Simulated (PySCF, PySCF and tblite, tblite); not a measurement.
**C₃H₆S₂: a path driven as ring inversion, and NMR exchange**

Aim: the barrier and rate of ring inversion in C₃H₆S₂ (`C1CSCS1`), and what it does to NMR lines.

Computed with tblite 0.8.0 (tight binding) and PySCF 2.14.0 (DFT, with response routines of our own); each step states its level. Atoms count from 0 throughout.

## 1. The starting structure

11 atoms, charge 0, multiplicity 1; geometry from: force field or distance geometry start.

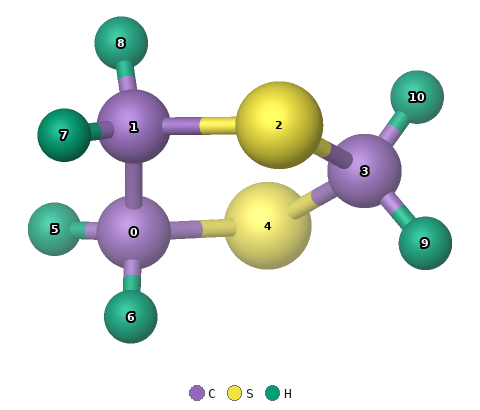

The starting geometry (carbon purple, sulfur yellow, hydrogen teal), atoms numbered.

## 2. GFN2-xTB relaxation, start minimum

Job settings and geometry (Å):

```
{"job": {"xc": "GFN2-xTB", "basis": "xTB", "kind": "relax"}, "charge": 0, "multiplicity": 1}
C     -1.092500    -0.498200     0.071000
C     -0.713500     0.969000     0.161400
S      1.026800     1.025900     0.718500
C      1.588000    -0.405200    -0.226900
S      0.183000    -1.343900    -0.875100
H     -2.073500    -0.608900    -0.429200
H     -1.178200    -0.955600     1.057900
H     -1.337600     1.498000     0.892200
H     -0.796000     1.468800    -0.794300
H      2.173500    -1.059800     0.442800
H      2.225400    -0.087500    -1.044200
```

The run is started by

```sh
$ OMP_NUM_THREADS=1 python ens_run.py task.json out
```

This one command runs the whole study; its stages follow in the order run.

Standard output:

```text
step      E/eV     max force
  0    -434.28241    0.885
  1    -434.30725    0.293
  2    -434.31262    0.158
  3    -434.31521    0.119
  4    -434.31747    0.137
  5    -434.31925    0.120
  6    -434.32042    0.083
  7    -434.32093    0.054
  8    -434.32116    0.041
  9    -434.32133    0.040
 10    -434.32151    0.037
 11    -434.32168    0.035
 12    -434.32183    0.035
 13    -434.32198    0.031
 14    -434.32218    0.039
 15    -434.32242    0.054
 16    -434.32267    0.048
 17    -434.32285    0.040
 18    -434.32297    0.034
 19    -434.32308    0.036
 20    -434.32318    0.037
 21    -434.32323    0.020
 22    -434.32325    0.006
 23    -434.32325    0.004
 24    -434.32326    0.005
 25    -434.32326    0.003
 26    -434.32326    0.001
 27    -434.30089    0.804
 28    -434.32163    0.271
 29    -434.32538    0.170
 30    -434.32662    0.123
 31    -434.32709    0.061
 32    -434.32734    0.054
 33    -434.32756    0.035
 34    -434.32767    0.033
 35    -434.32774    0.029
 36    -434.32781    0.033
 37    -434.32787    0.033
 38    -434.32793    0.022
 39    -434.32796    0.022
 40    -434.32800    0.025
 41    -434.32806    0.034
 42    -434.32818    0.049
 43    -434.32840    0.058
 44    -434.32869    0.048
 45    -434.32898    0.050
 46    -434.32923    0.044
 47    -434.32951    0.065
 48    -434.32983    0.072
 49    -434.33013    0.055
 50    -434.33041    0.041
 51    -434.33072    0.050
 52    -434.33113    0.069
 53    -434.33166    0.075
 54    -434.33213    0.070
 55    -434.33233    0.050
 56    -434.33245    0.073
 57    -434.33277    0.041
 58    -434.33301    0.030
 59    -434.33324    0.037
 60    -434.33343    0.043
 61    -434.33364    0.041
 62    -434.33387    0.035
 63    -434.33411    0.039
 64    -434.33429    0.039
 65    -434.33445    0.031
 66    -434.33461    0.033
 67    -434.33474    0.025
 68    -434.33481    0.021
 69    -434.33485    0.017
 70    -434.33487    0.015
 71    -434.33490    0.011
 72    -434.33492    0.010
 73    -434.33493    0.007
 74    -434.33494    0.006
 75    -434.33494    0.004
 76    -434.33494    0.004
 77    -434.33494    0.003
```

The energy fell by 0.053 eV, and the atoms moved 0.25 Å (root mean square).

## 3. Relaxed scan, ring torsion 4 driven

Job settings and geometry (Å):

```
{"job": {"xc": "GFN2-xTB", "basis": "xTB", "coordinate": [["t", [3, 4, 0, 1], 1.0]], "kind": "drive"}, "charge": 0, "multiplicity": 1}
C     -1.132024    -0.456826     0.039122
C     -0.647082     0.972127     0.137029
S      1.014968     0.918259     0.874541
C      1.570171    -0.310676    -0.325154
S      0.209256    -1.487422    -0.666227
H     -1.996650    -0.550097    -0.616163
H     -1.370652    -0.859786     1.023846
H     -1.282354     1.571595     0.785818
H     -0.571643     1.440217    -0.845524
H      2.416345    -0.855373     0.085095
H      1.847765     0.181888    -1.256936
```

Standard output:

```text
point  coordinate     E/eV
  0      9.300     -434.32986
  1      0.300     -434.31600
  2     -8.800     -434.29525
  3    -18.100     -434.27472
```

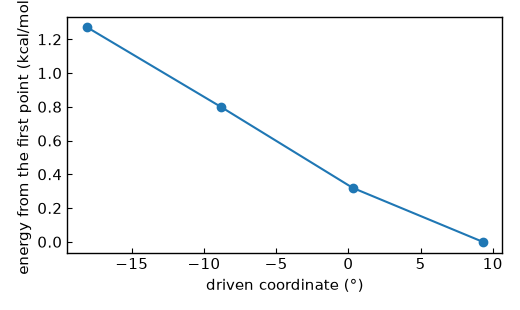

Energy along the scan.

## 4. Relaxed scan, ring torsion 1 driven

Job settings and geometry (Å):

```
{"job": {"xc": "GFN2-xTB", "basis": "xTB", "coordinate": [["t", [0, 1, 2, 3], 1.0]], "kind": "drive"}, "charge": 0, "multiplicity": 1}
C     -1.130285    -0.451598     0.031421
C     -0.640436     0.975880     0.127685
S      1.020918     0.916862     0.866743
C      1.572758    -0.315489    -0.330850
S      0.208305    -1.488559    -0.670141
H     -1.994263    -0.543368    -0.624970
H     -1.371690    -0.851735     1.016663
H     -1.274236     1.578534     0.775066
H     -0.562542     1.442776    -0.855276
H      2.417188    -0.862295     0.080107
H      1.851775     0.174760    -1.263377
```

Standard output:

```text
point  coordinate     E/eV
  0     37.500     -434.27960
  1     21.900     -434.33416
  2      7.500     -434.32714
  3     -7.000     -434.29986
  4    -21.900     -434.26862
  5    -37.100     -434.28051
  6    -51.400     -434.33475
```

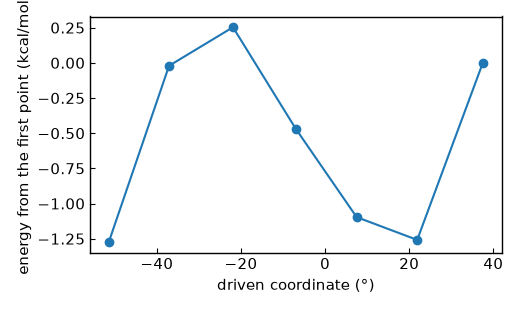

Energy along the scan.

## 5. Nudged elastic band, leg 1

Job settings and geometry (Å):

```
{"job": {"xc": "GFN2-xTB", "basis": "xTB", "kind": "neb"}, "charge": 0, "multiplicity": 1}
C     -1.132024    -0.456826     0.039122
C     -0.647082     0.972127     0.137029
S      1.014968     0.918259     0.874541
C      1.570171    -0.310676    -0.325154
S      0.209256    -1.487422    -0.666227
H     -1.996650    -0.550097    -0.616163
H     -1.370652    -0.859786     1.023846
H     -1.282354     1.571595     0.785818
H     -0.571643     1.440217    -0.845524
H      2.416345    -0.855373     0.085095
H      1.847765     0.181888    -1.256936
```

Standard output:

```text
image   E - E0 / eV
  0       0.0000
  1       0.0106
  2       0.0283
  3       0.0028
  4       0.0069
  5       0.0124
  6       0.0000
```

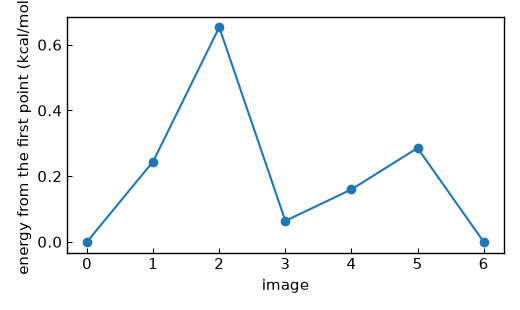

Energy along the band.

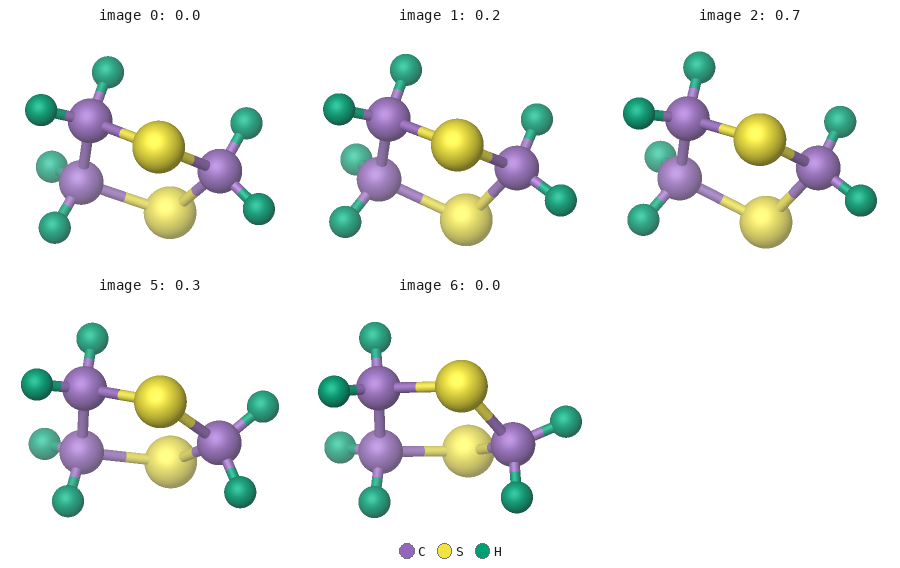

Images along the band, with energies in kcal/mol.

## 6. Saddle search, leg 1

Job settings and geometry (Å):

```
{"job": {"xc": "GFN2-xTB", "basis": "xTB", "kind": "saddle"}, "charge": 0, "multiplicity": 1}
C     -1.131160    -0.502714     0.079472
C     -0.639616     0.923919     0.254704
S      1.070274     0.918466     0.878935
C      1.571416    -0.376388    -0.272433
S      0.260492    -1.639078    -0.306034
H     -1.845950    -0.566467    -0.740494
H     -1.591817    -0.883628     0.990640
H     -1.239073     1.457894     0.991528
H     -0.657278     1.468366    -0.690229
H      2.490485    -0.830859     0.087772
H      1.712228     0.030489    -1.273861
```

Standard output:

```text
step      E/eV     max force
  0    -434.30661   0.0562
  1    -434.30663   0.1011
  2    -434.30816   0.0402
  3    -434.30738   0.0539
  4    -434.30336   0.0565
  5    -434.29934   0.0434
  6    -434.29374   0.0408
  7    -434.27902   0.1490
  8    -434.28813   0.0393
  9    -434.28067   0.0641
 10    -434.27442   0.0559
 11    -434.26805   0.0535
 12    -434.26327   0.1388
 13    -434.26626   0.0146
 14    -434.26485   0.0422
 15    -434.26554   0.0089
 16    -434.26502   0.0083
 17    -434.26498   0.0047
 18    -434.26498   0.0000
lowest wavenumbers (cm-1): -116.1 190.2 365.9 459.4 672.4 701.1
```

Point group Cs; 1 imaginary mode, 116i cm⁻¹, carried by C1, C0, H6, H7. It was not shown to link both ends.

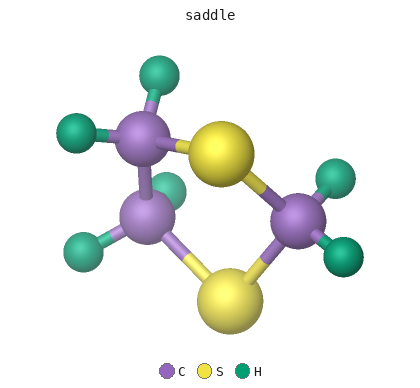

The saddle point.

## 7. Saddle search, leg 1

Job settings and geometry (Å):

```
{"job": {"xc": "GFN2-xTB", "basis": "xTB", "kind": "saddle"}, "charge": 0, "multiplicity": 1}
C     -1.103055    -0.499260     0.047294
C     -0.625182     0.929663     0.304000
S      1.118177     0.961815     0.836683
C      1.546687    -0.394613    -0.277641
S      0.299096    -1.678489    -0.010571
H     -1.636816    -0.560759    -0.901177
H     -1.752279    -0.855828     0.845961
H     -1.200815     1.414025     1.089945
H     -0.693052     1.526541    -0.606777
H      2.522831    -0.791270    -0.016549
H      1.524406    -0.051825    -1.311169
```

Standard output:

```text
step      E/eV     max force
  0    -434.27472   0.1063
  1    -434.26713   0.0846
  2    -434.26269   0.1603
  3    -434.26592   0.0138
  4    -434.26482   0.0416
  5    -434.26533   0.0091
  6    -434.26498   0.0079
  7    -434.26498   0.0014
lowest wavenumbers (cm-1): -115.8 190.3 365.9 459.3 672.3 701.1
```

Point group Cs; 1 imaginary mode, 116i cm⁻¹, carried by C1, C0, H7, H6. It was not shown to link both ends.

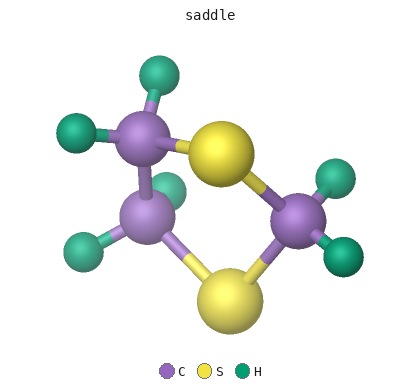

The saddle point.

## 8. Nudged elastic band, leg 2

Job settings and geometry (Å):

```
{"job": {"xc": "GFN2-xTB", "basis": "xTB", "kind": "neb"}, "charge": 0, "multiplicity": 1}
C     -1.021778    -0.435814    -0.009620
C     -0.726744     1.041812     0.118647
S      1.082421     1.268693     0.303862
C      1.559849    -0.378094    -0.338669
S      0.161898    -1.109422    -1.215617
H     -2.025785    -0.616395    -0.388221
H     -0.881680    -0.958833     0.937514
H     -1.202976     1.478224     0.995208
H     -1.034609     1.583404    -0.776344
H      1.841765    -1.012657     0.501357
H      2.393552    -0.262969    -1.026087
```

Standard output:

```text
image   E - E0 / eV
  0       0.0000
  1       0.0116
  2       0.0511
  3       0.0720
  4       0.0566
  5       0.0284
  6       0.0000
```

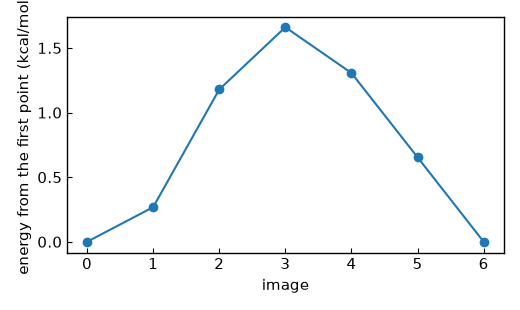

Energy along the band.

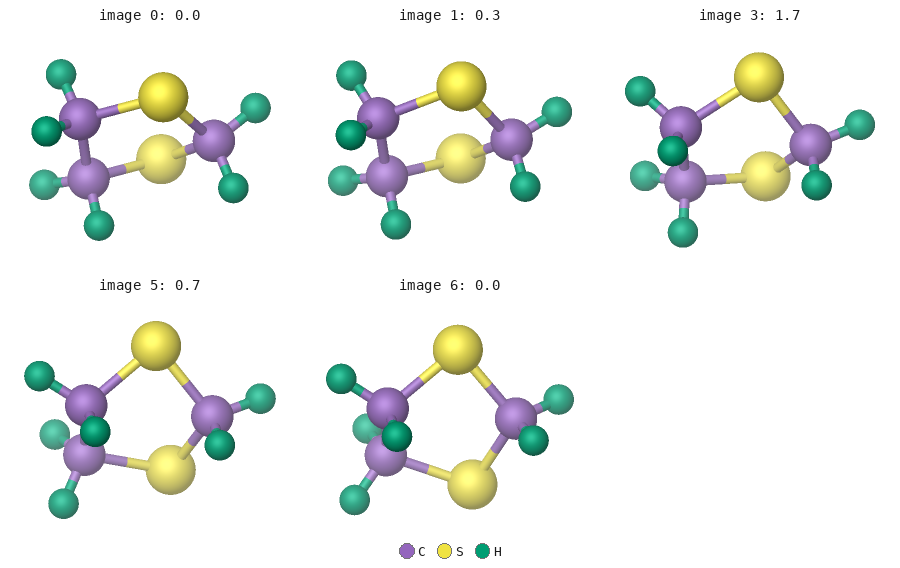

Images along the band, with energies in kcal/mol.

## 9. Saddle search, leg 2

Job settings and geometry (Å):

```
{"job": {"xc": "GFN2-xTB", "basis": "xTB", "kind": "saddle"}, "charge": 0, "multiplicity": 1}
C     -1.061887    -0.507742    -0.049388
C     -0.680204     0.943436     0.254743
S      1.003764     1.339036    -0.339663
C      1.553035    -0.380123    -0.228287
S      0.245510    -1.365693    -0.994529
H     -1.968187    -0.565892    -0.649149
H     -1.206962    -1.072006     0.872036
H     -0.697784     1.124298     1.329685
H     -1.345893     1.652278    -0.234342
H      1.678129    -0.664522     0.816472
H      2.480479    -0.503069    -0.777579
```

Standard output:

```text
step      E/eV     max force
  0    -434.26294   0.0499
  1    -434.26481   0.0673
  2    -434.26499   0.0033
lowest wavenumbers (cm-1): -116.5 190.7 365.9 459.3 672.4 701.0
```

Point group Cs; 1 imaginary mode, 116i cm⁻¹, carried by C0, C1, H5, H8. Steps downhill from it reached both ends.

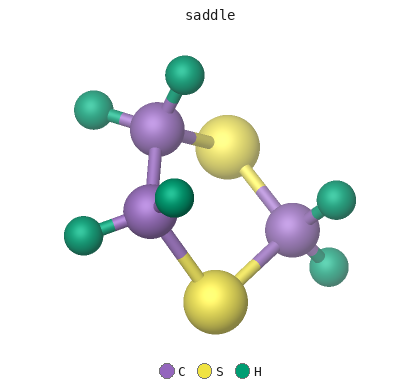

The saddle point.

## 10. Shieldings, start: PBE0/pcSseg-1

Job settings and geometry (Å):

```
{"job": {"kind": "nmr", "xc": "PBE0", "basis": "pcSseg-1", "pop": false}, "charge": 0, "multiplicity": 1}
C     -1.132024    -0.456826     0.039122
C     -0.647082     0.972127     0.137029
S      1.014968     0.918259     0.874541
C      1.570171    -0.310676    -0.325154
S      0.209256    -1.487422    -0.666227
H     -1.996650    -0.550097    -0.616163
H     -1.370652    -0.859786     1.023846
H     -1.282354     1.571595     0.785818
H     -0.571643     1.440217    -0.845524
H      2.416345    -0.855373     0.085095
H      1.847765     0.181888    -1.256936
```

Standard output:

```text
coarse grid: 10232 points
cycle   1  E = -913.7889430907  dE =  5.412e-01  |g| = 1.899e-01  |ddm| = 3.128e+00
cycle   2  E = -913.7965088882  dE = -7.566e-03  |g| = 1.305e-01  |ddm| = 5.018e-01
cycle   3  E = -913.8007739671  dE = -4.265e-03  |g| = 4.215e-02  |ddm| = 2.075e-01
cycle   4  E = -913.8011205341  dE = -3.466e-04  |g| = 1.733e-02  |ddm| = 5.499e-02
cycle   5  E = -913.8012005713  dE = -8.004e-05  |g| = 3.771e-03  |ddm| = 2.222e-02
cycle   6  E = -913.8012040095  dE = -3.438e-06  |g| = 7.715e-04  |ddm| = 5.203e-03
final grid: 89352 points
cycle   7  E = -913.8360892550  dE = -1.497e-05  |g| = 8.833e-03  |ddm| = 2.214e-02
cycle   8  E = -913.8360700786  dE =  1.918e-05  |g| = 1.241e-02  |ddm| = 1.742e-02
cycle   9  E = -913.8361080410  dE = -3.796e-05  |g| = 5.439e-04  |ddm| = 1.102e-02
cycle  10  E = -913.8361081135  dE = -7.246e-08  |g| = 9.716e-05  |ddm| = 7.422e-04
cycle  11  E = -913.8361081156  dE = -2.140e-09  |g| = 3.405e-05  |ddm| = 1.388e-04
cycle  12  E = -913.8361081159  dE = -2.776e-10  |g| = 1.184e-05  |ddm| = 4.687e-05
converged SCF energy = -913.8361081159

GIAO shielding tensors (ppm)
atom      isotropic    diamagn.    paramagn.     s11        s22        s33       span
  0 C      143.814     249.256    -105.442    105.046    158.579    167.818     62.773
  1 C      142.581     249.346    -106.765    108.175    158.909    160.660     52.485
  2 S      445.676    1054.861    -609.185    271.239    396.880    668.908    397.670
  3 C      143.348     251.691    -108.344     98.799    160.761    170.482     71.683
  4 S      464.797    1054.697    -589.900    216.526    476.479    701.386    484.860
  5 H       28.590      29.195      -0.605     22.749     26.124     36.898     14.149
  6 H       28.661      29.420      -0.759     22.517     26.566     36.899     14.382
  7 H       28.631      29.170      -0.539     22.863     26.028     37.003     14.141
  8 H       29.047      29.853      -0.806     22.764     26.919     37.459     14.695
  9 H       27.927      29.135      -1.209     22.116     25.543     36.121     14.005
 10 H       27.746      29.656      -1.909     20.107     26.320     36.811     16.705
```

Run time: 8.4 s. Hardware: 1 thread of Arm Neoverse V1, shared host; peak memory 0.62 GiB.

This run: HOMO -6.52 eV, LUMO 0.05 eV; dipole 1.43 D.

## 11. Shieldings, saddle of leg 1: PBE0/pcSseg-1

Job settings and geometry (Å):

```
{"job": {"kind": "nmr", "xc": "PBE0", "basis": "pcSseg-1", "pop": false}, "charge": 0, "multiplicity": 1}
C     -1.083388    -0.488044     0.026504
C     -0.640706     0.943571     0.334485
S      1.146019     1.039373     0.709328
C      1.544887    -0.416323    -0.285599
S      0.308493    -1.668976     0.126919
H     -1.495535    -0.551251    -0.980987
H     -1.826897    -0.843395     0.737493
H     -1.149982     1.345352     1.208448
H     -0.832347     1.593922    -0.519464
H      2.529971    -0.780172    -0.010174
H      1.499486    -0.174057    -1.346953
```

Standard output:

```text
coarse grid: 10232 points
cycle   1  E = -913.7836689421  dE =  5.398e-01  |g| = 1.911e-01  |ddm| = 3.131e+00
cycle   2  E = -913.7913382647  dE = -7.669e-03  |g| = 1.319e-01  |ddm| = 5.209e-01
cycle   3  E = -913.7958032384  dE = -4.465e-03  |g| = 4.074e-02  |ddm| = 2.209e-01
cycle   4  E = -913.7961184926  dE = -3.153e-04  |g| = 1.673e-02  |ddm| = 5.399e-02
cycle   5  E = -913.7961915308  dE = -7.304e-05  |g| = 3.924e-03  |ddm| = 2.142e-02
cycle   6  E = -913.7961953854  dE = -3.855e-06  |g| = 7.726e-04  |ddm| = 5.800e-03
final grid: 89352 points
cycle   7  E = -913.8319032569  dE = -1.580e-05  |g| = 8.600e-03  |ddm| = 2.279e-02
cycle   8  E = -913.8318850366  dE =  1.822e-05  |g| = 1.210e-02  |ddm| = 1.702e-02
cycle   9  E = -913.8319209706  dE = -3.593e-05  |g| = 5.903e-04  |ddm| = 1.073e-02
cycle  10  E = -913.8319210579  dE = -8.727e-08  |g| = 9.359e-05  |ddm| = 8.341e-04
cycle  11  E = -913.8319210598  dE = -1.929e-09  |g| = 3.581e-05  |ddm| = 1.321e-04
cycle  12  E = -913.8319210601  dE = -2.840e-10  |g| = 1.469e-05  |ddm| = 5.065e-05
converged SCF energy = -913.8319210601

GIAO shielding tensors (ppm)
atom      isotropic    diamagn.    paramagn.     s11        s22        s33       span
  0 C      147.510     248.185    -100.674     98.327    170.264    173.940     75.613
  1 C      147.510     248.185    -100.675     98.326    170.265    173.940     75.614
  2 S      406.644    1054.570    -647.926    182.364    379.657    657.912    475.548
  3 C      139.365     252.207    -112.841     97.107    155.796    165.193     68.085
  4 S      406.642    1054.570    -647.928    182.369    379.655    657.903    475.534
  5 H       28.606      29.580      -0.974     21.506     27.219     37.093     15.587
  6 H       28.511      29.045      -0.534     22.522     26.391     36.621     14.098
  7 H       28.511      29.045      -0.534     22.522     26.391     36.621     14.099
  8 H       28.606      29.580      -0.974     21.506     27.218     37.092     15.586
  9 H       28.133      29.199      -1.066     22.387     25.437     36.574     14.187
 10 H       27.961      29.951      -1.990     20.145     26.601     37.137     16.991
```

Run time: 12 s. Hardware: 1 thread of Arm Neoverse V1, shared host; peak memory 0.66 GiB.

This run: HOMO -6.34 eV, LUMO 0.07 eV; dipole 1.79 D.

The fields below are evaluated on a grid from the run's orbitals.

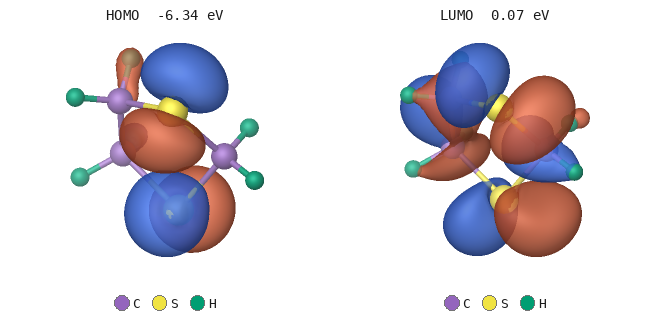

PBE0/pcSseg-1 orbitals near the gap, drawn at the value that encloses 70 % of each; the two colours are the two signs.

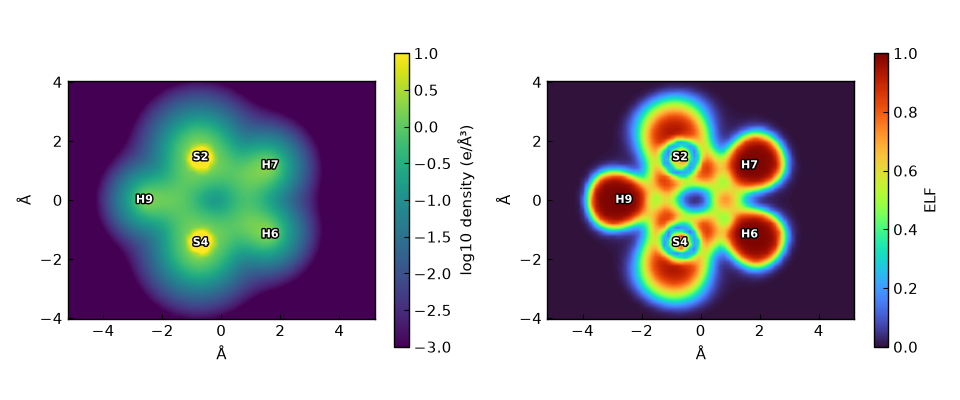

Density (left) and ELF (right) in a plane through or near 5 of the atoms.

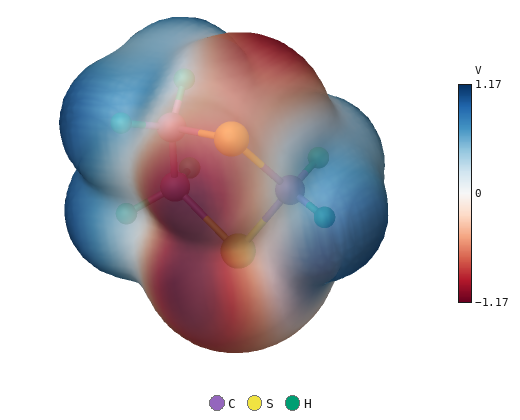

The potential that a unit positive charge feels on the 0.002 e/bohr³ surface, from -1.17 V near S4 to 1.01 V near H9.

(Continued in part 2 of 3.)
